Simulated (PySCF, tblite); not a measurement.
# C₆H₁₂BFO₄, a cluster of ions as drawn: infrared bands, interaction energy, NMR shifts and core binding energies, part 2 of 4

tblite 0.8.0 and PySCF 2.14.0. Atoms count from 0, parts from 1. Earlier steps stand in the parts before.

## Step 4: Interaction energy: PBE0-D3(BJ)/def2-SVP

What the job is given:

```
{"job": {"kind": "inter", "xc": "PBE0", "basis": "def2-SVP", "disp": "d3bj", "pairs": false}, "charge": 0, "multiplicity": 1, "parts": [{"atoms": "0-14", "charge": 1, "multiplicity": 1}, {"atoms": "15-23", "charge": -1, "multiplicity": 1}]}
F      2.534177     1.182997     0.141469
C      2.116248     0.229157    -0.765855
C      0.879096    -0.474030    -0.234131
C     -0.339464     0.460887    -0.205457
C     -1.415866    -0.145374     0.594026
C     -2.323500    -0.075705     1.535233
C     -2.046164    -1.437559     0.984468
H      2.954022    -0.463184    -0.890893
H      1.921682     0.758926    -1.703609
H      1.091031    -0.827196     0.778000
H      0.668279    -1.343739    -0.857009
H     -0.693982     0.633704    -1.226860
H     -0.067409     1.426561     0.229500
H     -2.862487     0.502471     2.244789
H     -2.758692    -1.953375     0.350249
O     -1.341117    -2.400252     1.719718
B      0.443037     0.341323     3.588052
O      0.870864     1.379617     2.841265
O      0.732452    -0.958110     3.252273
O     -0.296782     0.566410     4.704677
H     -0.621583    -1.955024     2.190955
H      1.436675     1.179860     2.094380
H      0.471080    -1.573495     3.938426
H     -0.461320     1.491143     4.882857
```

Level: PBE0-D3(BJ)/def2-SVP interaction energy, counterpoise and uncorrected, gas phase.

The log of the run:

```text
part 1, own basis, geometry of the cluster
coarse grid: 12568 points
cycle   1  E = -332.1311205213  dE =  1.133e+00  |g| = 5.124e-01  |ddm| = 3.942e+00
cycle   2  E = -330.0244997628  dE =  2.107e+00  |g| = 2.243e+00  |ddm| = 2.579e+00
cycle   3  E = -332.1658189892  dE = -2.141e+00  |g| = 2.953e-01  |ddm| = 2.482e+00
cycle   4  E = -332.1837199358  dE = -1.790e-02  |g| = 1.551e-01  |ddm| = 2.963e-01
cycle   5  E = -332.1882324755  dE = -4.513e-03  |g| = 6.856e-02  |ddm| = 2.004e-01
cycle   6  E = -332.1891308616  dE = -8.984e-04  |g| = 4.360e-02  |ddm| = 1.048e-01
cycle   7  E = -332.1896285967  dE = -4.977e-04  |g| = 4.111e-03  |ddm| = 5.012e-02
cycle   8  E = -332.1896331953  dE = -4.599e-06  |g| = 1.504e-03  |ddm| = 6.393e-03
final grid: 121832 points
cycle   9  E = -332.2392383210  dE = -3.231e-05  |g| = 6.238e-03  |ddm| = 2.536e-02
cycle  10  E = -332.2392365709  dE =  1.750e-06  |g| = 7.216e-03  |ddm| = 1.309e-02
cycle  11  E = -332.2392482492  dE = -1.168e-05  |g| = 1.086e-03  |ddm| = 7.000e-03
cycle  12  E = -332.2392484936  dE = -2.443e-07  |g| = 1.260e-04  |ddm| = 1.148e-03
cycle  13  E = -332.2392484950  dE = -1.379e-09  |g| = 9.076e-05  |ddm| = 1.882e-04
cycle  14  E = -332.2392484969  dE = -1.977e-09  |g| = 2.875e-05  |ddm| = 1.092e-04
cycle  15  E = -332.2392484971  dE = -2.117e-10  |g| = 6.829e-06  |ddm| = 3.430e-05
converged SCF energy = -332.2392484971

part 2, own basis, geometry of the cluster
coarse grid: 7912 points
cycle   1  E = -327.1718940975  dE =  7.031e-01  |g| = 1.397e+00  |ddm| = 2.971e+00
cycle   2  E = -320.8190896602  dE =  6.353e+00  |g| = 3.288e+00  |ddm| = 1.047e+01
cycle   3  E = -327.2677350885  dE = -6.449e+00  |g| = 1.149e+00  |ddm| = 1.038e+01
cycle   4  E = -327.5195265095  dE = -2.518e-01  |g| = 2.825e-01  |ddm| = 7.384e-01
cycle   5  E = -327.5450456286  dE = -2.552e-02  |g| = 8.138e-02  |ddm| = 5.811e-01
cycle   6  E = -327.5468098609  dE = -1.764e-03  |g| = 3.056e-02  |ddm| = 2.313e-01
cycle   7  E = -327.5469496990  dE = -1.398e-04  |g| = 1.753e-02  |ddm| = 5.321e-02
cycle   8  E = -327.5470086549  dE = -5.896e-05  |g| = 5.475e-03  |ddm| = 1.737e-02
cycle   9  E = -327.5470172622  dE = -8.607e-06  |g| = 1.958e-03  |ddm| = 1.548e-02
final grid: 77528 points
cycle  10  E = -327.6119580318  dE = -2.445e-05  |g| = 9.429e-03  |ddm| = 2.357e-02
cycle  11  E = -327.6119200749  dE =  3.796e-05  |g| = 1.645e-02  |ddm| = 4.046e-02
cycle  12  E = -327.6119751717  dE = -5.510e-05  |g| = 1.841e-03  |ddm| = 2.836e-02
cycle  13  E = -327.6119758518  dE = -6.801e-07  |g| = 1.140e-04  |ddm| = 2.452e-03
cycle  14  E = -327.6119758638  dE = -1.198e-08  |g| = 7.561e-05  |ddm| = 9.542e-04
cycle  15  E = -327.6119758667  dE = -2.864e-09  |g| = 4.106e-05  |ddm| = 3.351e-04
cycle  16  E = -327.6119758681  dE = -1.406e-09  |g| = 1.676e-05  |ddm| = 2.996e-04
cycle  17  E = -327.6119758686  dE = -4.841e-10  |g| = 4.319e-06  |ddm| = 2.368e-04
converged SCF energy = -327.6119758686

part 1, own basis, relaxed alone
coarse grid: 12568 points
cycle   1  E = -332.2122454197  dE =  1.232e+00  |g| = 4.824e-01  |ddm| = 3.964e+00
cycle   2  E = -332.1898174750  dE =  2.243e-02  |g| = 6.381e-01  |ddm| = 1.214e+00
cycle   3  E = -332.2602901778  dE = -7.047e-02  |g| = 5.317e-02  |ddm| = 6.234e-01
cycle   4  E = -332.2606888836  dE = -3.987e-04  |g| = 2.575e-02  |ddm| = 7.129e-02
cycle   5  E = -332.2608516435  dE = -1.628e-04  |g| = 5.278e-03  |ddm| = 3.163e-02
cycle   6  E = -332.2608577969  dE = -6.153e-06  |g| = 1.211e-03  |ddm| = 6.560e-03
final grid: 121832 points
cycle   7  E = -332.3104067101  dE = -3.527e-05  |g| = 7.332e-03  |ddm| = 3.112e-02
cycle   8  E = -332.3104033872  dE =  3.323e-06  |g| = 8.529e-03  |ddm| = 1.587e-02
cycle   9  E = -332.3104205604  dE = -1.717e-05  |g| = 1.281e-03  |ddm| = 8.712e-03
cycle  10  E = -332.3104209141  dE = -3.537e-07  |g| = 1.387e-04  |ddm| = 1.332e-03
cycle  11  E = -332.3104209171  dE = -3.013e-09  |g| = 7.771e-05  |ddm| = 1.985e-04
cycle  12  E = -332.3104209186  dE = -1.429e-09  |g| = 1.718e-05  |ddm| = 8.638e-05
cycle  13  E = -332.3104209186  dE = -5.491e-11  |g| = 5.874e-06  |ddm| = 2.281e-05
converged SCF energy = -332.3104209186

part 2, own basis, relaxed alone
coarse grid: 7912 points
cycle   1  E = -327.3751604385  dE =  5.526e-01  |g| = 1.264e+00  |ddm| = 2.949e+00
cycle   2  E = -327.1822620327  dE =  1.929e-01  |g| = 1.639e+00  |ddm| = 2.329e+00
cycle   3  E = -327.6809603365  dE = -4.987e-01  |g| = 3.675e-02  |ddm| = 1.352e+00
cycle   4  E = -327.6811993673  dE = -2.390e-04  |g| = 1.465e-02  |ddm| = 4.405e-02
cycle   5  E = -327.6812452749  dE = -4.591e-05  |g| = 2.630e-03  |ddm| = 1.671e-02
cycle   6  E = -327.6812466569  dE = -1.382e-06  |g| = 2.558e-04  |ddm| = 2.587e-03
final grid: 77528 points
cycle   7  E = -327.7430988518  dE = -3.316e-05  |g| = 6.221e-03  |ddm| = 1.796e-02
cycle   8  E = -327.7430952227  dE =  3.629e-06  |g| = 7.661e-03  |ddm| = 9.267e-03
cycle   9  E = -327.7431057599  dE = -1.054e-05  |g| = 3.311e-04  |ddm| = 5.312e-03
cycle  10  E = -327.7431057793  dE = -1.931e-08  |g| = 1.090e-04  |ddm| = 4.002e-04
cycle  11  E = -327.7431057816  dE = -2.330e-09  |g| = 3.736e-05  |ddm| = 1.192e-04
cycle  12  E = -327.7431057818  dE = -2.404e-10  |g| = 9.206e-06  |ddm| = 3.198e-05
converged SCF energy = -327.7431057818

cluster
final grid: 199360 points
cycle   1  E = -660.1903515991  dE = -3.521e-01  |g| = 7.131e-01  |ddm| = 3.153e+00
cycle   2  E = -660.0837211536  dE =  1.066e-01  |g| = 1.070e+00  |ddm| = 2.137e+00
cycle   3  E = -660.3111224077  dE = -2.274e-01  |g| = 6.904e-02  |ddm| = 9.620e-01
cycle   4  E = -660.3121406272  dE = -1.018e-03  |g| = 3.275e-02  |ddm| = 1.394e-01
cycle   5  E = -660.3123663169  dE = -2.257e-04  |g| = 1.163e-02  |ddm| = 5.042e-02
cycle   6  E = -660.3123952611  dE = -2.894e-05  |g| = 2.714e-03  |ddm| = 1.357e-02
cycle   7  E = -660.3123966066  dE = -1.345e-06  |g| = 1.325e-03  |ddm| = 4.383e-03
cycle   8  E = -660.3123970231  dE = -4.165e-07  |g| = 3.860e-04  |ddm| = 1.848e-03
cycle   9  E = -660.3123970584  dE = -3.535e-08  |g| = 1.440e-04  |ddm| = 6.184e-04
cycle  10  E = -660.3123970630  dE = -4.608e-09  |g| = 4.114e-05  |ddm| = 1.740e-04
cycle  11  E = -660.3123970635  dE = -4.256e-10  |g| = 9.897e-06  |ddm| = 7.354e-05
converged SCF energy = -660.3123970635

part 1 in the basis of the cluster
final grid: 199360 points
cycle   1  E = -332.2427393515  dE = -3.488e-03  |g| = 1.093e-02  |ddm| = 4.324e-01
cycle   2  E = -332.2427562185  dE = -1.687e-05  |g| = 1.106e-02  |ddm| = 3.351e-02
cycle   3  E = -332.2427756830  dE = -1.946e-05  |g| = 2.200e-03  |ddm| = 1.107e-02
cycle   4  E = -332.2427763333  dE = -6.504e-07  |g| = 9.418e-04  |ddm| = 2.701e-03
cycle   5  E = -332.2427765406  dE = -2.073e-07  |g| = 3.026e-04  |ddm| = 1.152e-03
cycle   6  E = -332.2427765635  dE = -2.292e-08  |g| = 8.264e-05  |ddm| = 3.623e-04
cycle   7  E = -332.2427765654  dE = -1.840e-09  |g| = 1.354e-05  |ddm| = 9.010e-05
cycle   8  E = -332.2427765654  dE = -5.480e-11  |g| = 5.920e-06  |ddm| = 2.345e-05
converged SCF energy = -332.2427765654

part 2 in the basis of the cluster
final grid: 199360 points
cycle   1  E = -327.6446140740  dE = -3.265e-02  |g| = 1.843e-01  |ddm| = 1.562e+00
cycle   2  E = -327.6272573952  dE =  1.736e-02  |g| = 3.524e-01  |ddm| = 6.590e-01
cycle   3  E = -327.6526977721  dE = -2.544e-02  |g| = 9.068e-03  |ddm| = 4.120e-01
cycle   4  E = -327.6527884525  dE = -9.068e-05  |g| = 1.051e-02  |ddm| = 6.924e-02
cycle   5  E = -327.6528208920  dE = -3.244e-05  |g| = 5.101e-03  |ddm| = 2.411e-02
cycle   6  E = -327.6528321029  dE = -1.121e-05  |g| = 1.180e-03  |ddm| = 1.634e-02
cycle   7  E = -327.6528341996  dE = -2.097e-06  |g| = 5.542e-04  |ddm| = 1.001e-02
cycle   8  E = -327.6528346036  dE = -4.040e-07  |g| = 1.780e-04  |ddm| = 4.750e-03
cycle   9  E = -327.6528346552  dE = -5.161e-08  |g| = 3.920e-05  |ddm| = 2.011e-03
cycle  10  E = -327.6528346574  dE = -2.174e-09  |g| = 7.212e-06  |ddm| = 3.597e-04
cycle  11  E = -327.6528346575  dE = -9.726e-11  |g| = 6.571e-06  |ddm| = 8.443e-05
converged SCF energy = -327.6528346575

Interaction energy (kcal/mol)
  counterpoise     -265.444
  uncorrected      -293.300
  dispersion part    -3.907
  deformation       127.241
  binding          -138.203

Decomposition of the uncorrected value (kcal/mol)
  electrostatic    -316.058
  Pauli             324.211
  orbital          -297.546
  dispersion         -3.907

Charge of each part in the cluster: 0.582 -0.582
```

Run time: 86 s. Hardware: 1 thread of Arm Neoverse V1, shared host; peak memory 0.88 GiB.

Contacts at this geometry (a selection, picked against the atoms' radii; other short pairs can be missing):

```csv
atoms,distance (Å),kind (by distance and angle),angle (°)
C6···O15,1.40,bonding distance,–
H21···F0,2.24,hydrogen bond,166
H9···O18,2.50,weak hydrogen bond,155
```

The decomposition goes in steps from the parts' own densities: electrostatics between them unchanged, then the rise on making their orbitals orthogonal (called Pauli here; it holds the exchange-correlation between the parts too, so it can be small or negative at long range), then orbital relaxation, then the dispersion term. Charges of the parts share the cluster's density out in proportion to the parts' own densities.

The SCF energies in the log hold no dispersion term; the tabulated energies do.

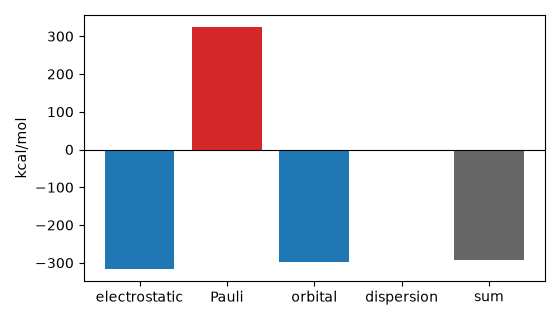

The terms of the uncorrected interaction energy.

The parts:

```csv
part,SMILES,deformation (kcal/mol),HOMO alone (eV),charge in the cluster (e)
1,FCCC[c+]1cc1,44.62,-13.04,0.582
2,O[B-](O)(O)O,82.62,-1.35,-0.582
```

At this geometry C6 and O15 of different parts are bonded (1.40 Å), so this energy is mostly that of cutting a chemical bond between strained fragments, not an intermolecular interaction.

## Step 5: NMR shieldings: PBE0/pcSseg-1

Same as in step 4 but for these lines:

```diff
@@ -1,2 +1,2 @@
-{"job": {"kind": "inter", "xc": "PBE0", "basis": "def2-SVP", "disp": "d3bj", "pairs": false}, "charge": 0, "multiplicity": 1, "parts": [{"atoms": "0-14", "charge": 1, "multiplicity": 1}, {"atoms": "15-23", "charge": -1, "multiplicity": 1}]}
+{"job": {"kind": "nmr", "xc": "PBE0", "basis": "pcSseg-1"}, "charge": 0, "multiplicity": 1, "parts": [{"atoms": "0-14", "charge": 1, "multiplicity": 1}, {"atoms": "15-23", "charge": -1, "multiplicity": 1}]}
 F      2.534177     1.182997     0.141469
```

Level: GIAO PBE0/pcSseg-1 NMR shielding, non-relativistic, gas phase.

The log of the run:

```text
coarse grid: 20472 points
cycle   1  E = -660.3589366443  dE =  1.834e+00  |g| = 1.221e+00  |ddm| = 4.293e+00
cycle   2  E = -660.1832009467  dE =  1.757e-01  |g| = 1.609e+00  |ddm| = 1.758e+00
cycle   3  E = -660.6169686641  dE = -4.338e-01  |g| = 1.205e-01  |ddm| = 1.084e+00
cycle   4  E = -660.6193638440  dE = -2.395e-03  |g| = 5.839e-02  |ddm| = 1.604e-01
cycle   5  E = -660.6200158439  dE = -6.520e-04  |g| = 1.419e-02  |ddm| = 5.640e-02
cycle   6  E = -660.6200490799  dE = -3.324e-05  |g| = 4.261e-03  |ddm| = 1.299e-02
cycle   7  E = -660.6200525124  dE = -3.433e-06  |g| = 1.595e-03  |ddm| = 5.154e-03
final grid: 199360 points
cycle   8  E = -660.7370203077  dE = -1.060e-04  |g| = 1.228e-02  |ddm| = 5.278e-02
cycle   9  E = -660.7369963156  dE =  2.399e-05  |g| = 1.690e-02  |ddm| = 2.310e-02
cycle  10  E = -660.7370508192  dE = -5.450e-05  |g| = 1.676e-03  |ddm| = 1.360e-02
cycle  11  E = -660.7370513697  dE = -5.505e-07  |g| = 4.785e-04  |ddm| = 1.908e-03
cycle  12  E = -660.7370514105  dE = -4.085e-08  |g| = 2.515e-04  |ddm| = 6.725e-04
cycle  13  E = -660.7370514242  dE = -1.366e-08  |g| = 4.789e-05  |ddm| = 2.680e-04
cycle  14  E = -660.7370514246  dE = -4.293e-10  |g| = 1.725e-05  |ddm| = 5.155e-05
converged SCF energy = -660.7370514246

GIAO shielding tensors (ppm)
atom      isotropic    diamagn.    paramagn.     s11        s22        s33       span
  0 F      425.354     474.608     -49.255    375.476    430.169    470.416     94.940
  1 C       99.398     242.363    -142.965     61.604     83.986    152.602     90.998
  2 C      153.446     253.420     -99.974    139.351    152.236    168.750     29.399
  3 C      160.191     250.850     -90.659    139.949    168.195    172.429     32.480
  4 C       41.159     252.670    -211.511    -90.236     34.635    179.078    269.314
  5 C       60.725     262.964    -202.240    -61.535     56.833    186.876    248.411
  6 C      135.319     249.837    -114.518     84.026     97.310    224.619    140.594
  7 H       26.614      28.284      -1.670     21.782     26.593     31.468      9.686
  8 H       26.945      29.421      -2.476     22.294     26.852     31.689      9.396
  9 H       29.168      35.586      -6.418     25.270     27.974     34.260      8.990
 10 H       29.610      33.792      -4.182     25.498     28.132     35.202      9.704
 11 H       29.268      32.024      -2.756     24.844     26.812     36.147     11.303
 12 H       28.504      34.216      -5.712     26.132     28.105     31.275      5.143
 13 H       24.183      36.168     -11.985     19.781     25.184     27.583      7.802
 14 H       27.829      32.235      -4.405     22.258     25.806     35.423     13.165
 15 O      253.517     394.154    -140.637    176.811    268.940    314.801    137.990
 16 B       82.477     195.399    -112.922     74.112     83.632     89.687     15.575
 17 O      250.544     393.355    -142.811    175.975    284.664    290.994    115.019
 18 O      248.943     392.114    -143.172    185.057    276.942    284.829     99.772
 19 O      252.017     383.249    -131.232    180.391    275.243    300.416    120.025
 20 H       30.051      35.624      -5.574     19.991     24.710     45.450     25.459
 21 H       27.522      35.458      -7.937     19.022     22.737     40.806     21.784
 22 H       28.867      28.399       0.468     22.634     24.778     39.189     16.555
 23 H       28.389      30.492      -2.102     21.747     23.976     39.444     17.697

== part 1 alone, relaxed ==
coarse grid: 12568 points
cycle   1  E = -332.4209936446  dE =  1.285e+00  |g| = 4.724e-01  |ddm| = 3.388e+00
cycle   2  E = -332.4020650713  dE =  1.893e-02  |g| = 6.330e-01  |ddm| = 1.009e+00
cycle   3  E = -332.4654147688  dE = -6.335e-02  |g| = 5.345e-02  |ddm| = 4.881e-01
cycle   4  E = -332.4657714296  dE = -3.567e-04  |g| = 2.654e-02  |ddm| = 5.955e-02
cycle   5  E = -332.4659320069  dE = -1.606e-04  |g| = 5.496e-03  |ddm| = 2.655e-02
cycle   6  E = -332.4659384172  dE = -6.410e-06  |g| = 1.027e-03  |ddm| = 5.253e-03
final grid: 121832 points
cycle   7  E = -332.5153353742  dE = -4.217e-05  |g| = 7.365e-03  |ddm| = 3.537e-02
cycle   8  E = -332.5153327974  dE =  2.577e-06  |g| = 8.356e-03  |ddm| = 1.282e-02
cycle   9  E = -332.5153490332  dE = -1.624e-05  |g| = 1.357e-03  |ddm| = 6.976e-03
cycle  10  E = -332.5153493932  dE = -3.600e-07  |g| = 1.769e-04  |ddm| = 1.237e-03
cycle  11  E = -332.5153493983  dE = -5.105e-09  |g| = 7.808e-05  |ddm| = 1.861e-04
cycle  12  E = -332.5153493997  dE = -1.403e-09  |g| = 1.858e-05  |ddm| = 7.512e-05
cycle  13  E = -332.5153493998  dE = -6.651e-11  |g| = 6.532e-06  |ddm| = 2.052e-05
converged SCF energy = -332.5153493998

GIAO shielding tensors (ppm)
atom      isotropic    diamagn.    paramagn.     s11        s22        s33       span
  0 F      424.599     473.829     -49.230    368.628    437.421    467.747     99.119
  1 C      104.762     239.265    -134.503     72.228     84.850    157.210     84.982
  2 C      155.056     248.973     -93.917    141.939    155.214    168.014     26.075
  3 C      157.673     251.118     -93.445    139.955    161.347    171.717     31.762
  4 C      -14.508     244.944    -259.453   -176.589    -59.852    192.915    369.504
  5 C        5.834     259.530    -253.696   -113.573    -68.519    199.594    313.168
  6 C        7.095     252.504    -245.409   -112.020    -69.220    202.525    314.544
  7 H       26.201      25.890       0.311     22.008     25.682     30.915      8.907
  8 H       26.790      26.878      -0.088     22.611     26.270     31.487      8.876
  9 H       28.945      31.273      -2.328     24.215     27.887     34.734     10.519
 10 H       29.402      30.233      -0.831     25.520     27.384     35.302      9.781
 11 H       27.699      28.378      -0.679     22.638     26.445     34.013     11.375
 12 H       27.204      28.234      -1.030     21.101     28.156     32.357     11.256
 13 H       21.220      31.416     -10.197     18.198     21.921     23.540      5.342
 14 H       21.274      29.870      -8.596     17.727     21.859     24.235      6.508

== part 2 alone, relaxed ==
coarse grid: 7912 points
cycle   1  E = -327.6047215291  dE =  5.681e-01  |g| = 1.298e+00  |ddm| = 2.408e+00
cycle   2  E = -327.3794591178  dE =  2.253e-01  |g| = 1.744e+00  |ddm| = 1.961e+00
cycle   3  E = -327.9112013400  dE = -5.317e-01  |g| = 3.435e-02  |ddm| = 1.150e+00
cycle   4  E = -327.9113984010  dE = -1.971e-04  |g| = 1.262e-02  |ddm| = 2.808e-02
cycle   5  E = -327.9114288980  dE = -3.050e-05  |g| = 3.219e-03  |ddm| = 1.128e-02
cycle   6  E = -327.9114309910  dE = -2.093e-06  |g| = 3.024e-04  |ddm| = 2.539e-03
final grid: 77528 points
cycle   7  E = -327.9748092358  dE = -3.868e-05  |g| = 7.782e-03  |ddm| = 1.472e-02
cycle   8  E = -327.9748032968  dE =  5.939e-06  |g| = 9.743e-03  |ddm| = 8.460e-03
cycle   9  E = -327.9748186601  dE = -1.536e-05  |g| = 4.480e-04  |ddm| = 5.068e-03
cycle  10  E = -327.9748186943  dE = -3.415e-08  |g| = 1.370e-04  |ddm| = 4.232e-04
cycle  11  E = -327.9748186980  dE = -3.722e-09  |g| = 3.752e-05  |ddm| = 1.071e-04
cycle  12  E = -327.9748186982  dE = -2.238e-10  |g| = 9.695e-06  |ddm| = 2.600e-05
converged SCF energy = -327.9748186982

GIAO shielding tensors (ppm)
atom      isotropic    diamagn.    paramagn.     s11        s22        s33       span
  0 O      276.322     391.290    -114.968    236.700    271.076    321.189     84.489
  1 B      100.071     185.966     -85.896     96.894     96.911    106.408      9.514
  2 O      276.237     391.279    -115.042    236.704    270.998    321.010     84.306
  3 O      276.410     391.300    -114.890    236.897    271.101    321.232     84.336
  4 O      276.393     391.284    -114.891    236.990    271.080    321.110     84.120
  5 H       32.630      34.018      -1.388     25.163     29.492     43.237     18.074
  6 H       32.638      34.014      -1.376     25.178     29.485     43.249     18.071
  7 H       32.634      34.021      -1.387     25.164     29.495     43.244     18.080
  8 H       32.639      34.013      -1.374     25.176     29.485     43.255     18.080
```

Run time: 93 s. Hardware: 1 thread of Arm Neoverse V1, shared host; peak memory 1.3 GiB.

The references, computed at this level on geometries of the same kind, shield at (ppm): 1H TMS 31.72, 13C TMS 186.9, 19F CFCl3 170.9, 17O H2O 336.1, 11B BF3·OEt2 100.1. Their shielding less the atom's gives the shift. The references are single molecules in the gas phase, so shifts against H2O, NH3, PH3, H3PO4 or CFCl3 are not on the usual liquid scales and can be off by tens of ppm. Each atom is listed at this fixed geometry, with no averaging over motion; a spectrum would average atoms that exchange fast.

```csv
atoms,σ (ppm),δ (ppm)
C4,41.2,145.8
C5,60.7,126.2
C1,99.4,87.5
C6,135.3,51.6
C2,153.4,33.5
C3,160.2,26.7
H13,24.18,7.53
H7,26.61,5.10
H8,26.94,4.77
H21,27.52,4.20
H14,27.83,3.89
H23,28.39,3.33
H12,28.50,3.21
H22,28.87,2.85
H9,29.17,2.55
H11,29.27,2.45
H10,29.61,2.11
H20,30.05,1.67
F0,425.4,-254.4
O18,248.9,87.1
O17,250.5,85.5
O19,252.0,84.1
O15,253.5,82.6
B16,82.5,17.6
```

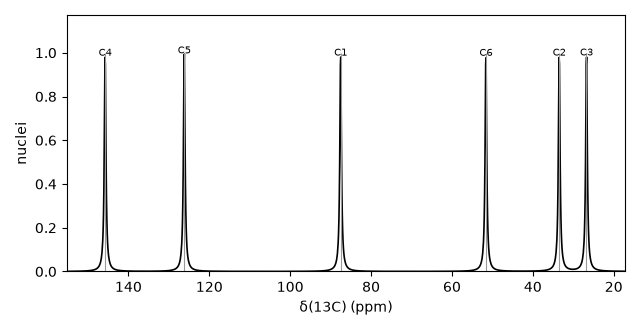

13C lines at the computed shifts, without couplings. Lines are broadened to a width of 0.48 ppm (Lorentzian).

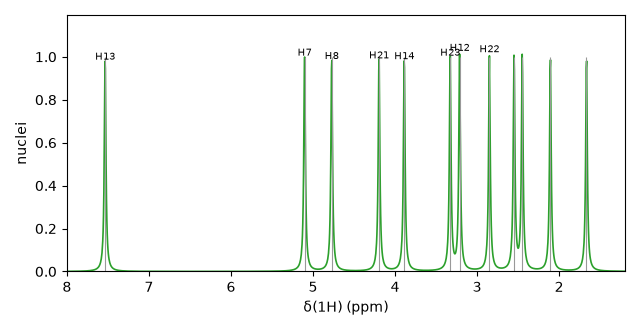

1H lines at the computed shifts, without couplings. Lines are broadened to a width of 0.02 ppm (Lorentzian).

The run also stored atomic charges by several schemes (e):

```csv
atoms,Mulliken,IAO,Hirshfeld,ESP fit
F0,-0.35,-0.33,-0.10,-0.26
C1,0.19,0.04,0.03,0.10
C2,-0.35,-0.27,-0.07,-0.14
C3,-0.18,-0.28,-0.06,0.03
C4,-0.07,-0.01,0.00,-0.12
C5,-0.18,-0.21,-0.07,-0.34
C6,0.15,0.08,0.01,0.22
O15,-0.45,-0.56,-0.26,-0.63
B16,0.61,0.62,0.29,0.90
O17,-0.44,-0.57,-0.26,-0.76
O18,-0.47,-0.58,-0.23,-0.77
O19,-0.43,-0.58,-0.27,-0.76
```

IAO charges:

F0 -0.33; C1 0.04; C2 -0.27; C3 -0.28; C4 -0.01; C5 -0.21; C6 0.08; H7 0.15; H8 0.14; H9 0.15; H10 0.15; H11 0.15; H12 0.15; H13 0.17; H14 0.13; O15 -0.56; B16 0.62; O17 -0.57; O18 -0.58; O19 -0.58; H20 0.33; H21 0.37; H22 0.38; H23 0.38

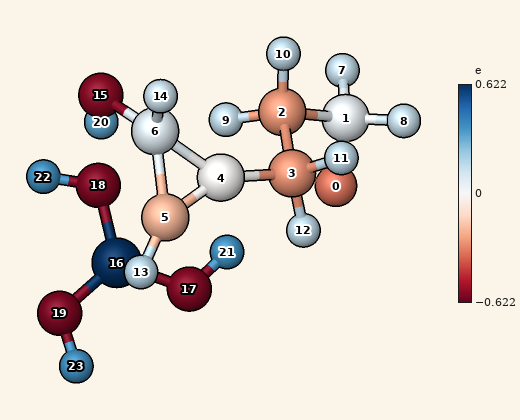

IAO charges, as colours on the atoms.

Mayer bond orders: F0–C1 0.85, C1–C2 1.06, C2–C3 1.01, C3–C4 1.06, C4–C5 1.64, C5–C6 0.94, C6–C4 0.91, B16–O17 1.20, B16–O18 1.07, B16–O19 1.20, C6–O15 1.00.

Ring of atoms C4, C5, C6: NICS(0) -28.0, NICS(1) -9.0, NICS(1)zz -18.4 ppm (means of both faces).

The two faces differ (NICS(1)zz -21.3 and -15.6 ppm).

In rings of three or four atoms NICS is ruled by the nearby σ bonds, so it says little on aromaticity.

(Continued in part 3 of 4.)
